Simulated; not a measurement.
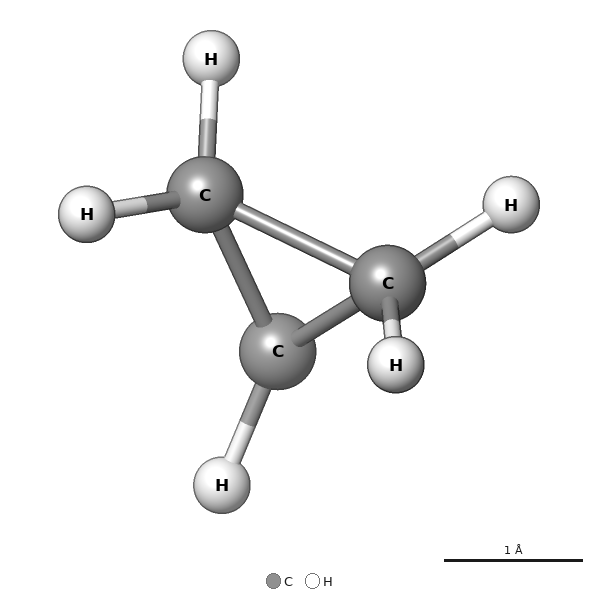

The structure as it stands in the input.

Input file:

```yaml
crystal:
  periodic: [false, false, false]
  atoms:
    - {symbol: C, position_ang: [-0.922350, -0.237270, -0.208902]}
    - {symbol: C, position_ang: [0.037439, 0.758934, 0.254354]}
    - {symbol: C, position_ang: [0.443585, -0.691156, 0.028681]}
    - {symbol: H, position_ang: [-1.570516, -0.284719, -1.070573]}
    - {symbol: H, position_ang: [0.388644, 1.518561, -0.439036]}
    - {symbol: H, position_ang: [-0.013710, 1.097516, 1.285585]}
    - {symbol: H, position_ang: [0.653196, -1.283791, 0.914989]}
    - {symbol: H, position_ang: [1.075911, -0.935173, -0.820897]}
basis:
  gaussian: {orbitals: def2-SVP}
magnetization: {spin_polarized: true, initial_magnetization: 1}
hamiltonian: {xc: {name: revPBE}, dispersion: d3bj}
md: {timestep: 1 fs, n_steps: 30, ensemble: nve, temperature: 700, initial_velocities: maxwell_boltzmann, seed: 304}
```

Command:

```sh
dft run in.yaml --threads 2 --pin off --events-out ev --progress --plain --max-ram 32768MiB --backend cpu
```

Output (its end):

```
mean field -3186.06144885 eV, -117.0855986553 hartree, gradient 3.1e-5 eV, S^2 0.753481; 1 other end points of the search recorded, 0 dependent functions left out
the calculation of the forces begins
reference -3186.06148329 eV, -117.0855999210 hartree; 12, 11 occupied and 55, 56 virtual orbitals, 764 factors
md step    30: t =    30.00 fs  T =   274.6 K  F+E_penalty+E_count = -3186.35886871 eV  E_kin = 0.212978 eV  conserved = -3186.14589101 eV  (29 SCF iters, 3 dispersion substeps)
Total energy: -3186.35890315 eV, -117.0965298991 hartree
Atom 0 at    -0.901193    -0.227799    -0.206496 Å, force    -0.280554    -0.281276     0.251874 eV/Å
Atom 1 at     0.024903     0.779982     0.271027 Å, force     0.565704     0.922703    -1.176914 eV/Å
Atom 2 at     0.463495    -0.721249     0.038559 Å, force    -0.057800     0.795719    -2.075397 eV/Å
Atom 3 at    -1.657898    -0.224078    -0.977904 Å, force    -0.417664    -0.240930    -0.508882 eV/Å
Atom 4 at     0.337204     1.511228    -0.612024 Å, force    -0.151847    -0.992127     1.766947 eV/Å
Atom 5 at    -0.173829     1.290211     1.255050 Å, force     0.535952    -0.398943    -0.389547 eV/Å
Atom 6 at     0.586847    -1.521333     0.749205 Å, force     0.272924    -0.264235     1.232816 eV/Å
Atom 7 at     1.101233    -0.948699    -0.889312 Å, force    -0.466716     0.459088     0.899102 eV/Å
Dipole moment:    -0.000022     0.022889    -0.084467 e Å
```

The calculation finished and met its thresholds.

Cost: the run behind this (8 atoms in its input) took 43 s (wall time) on 2 threads (processor not recorded). The program was a development build.
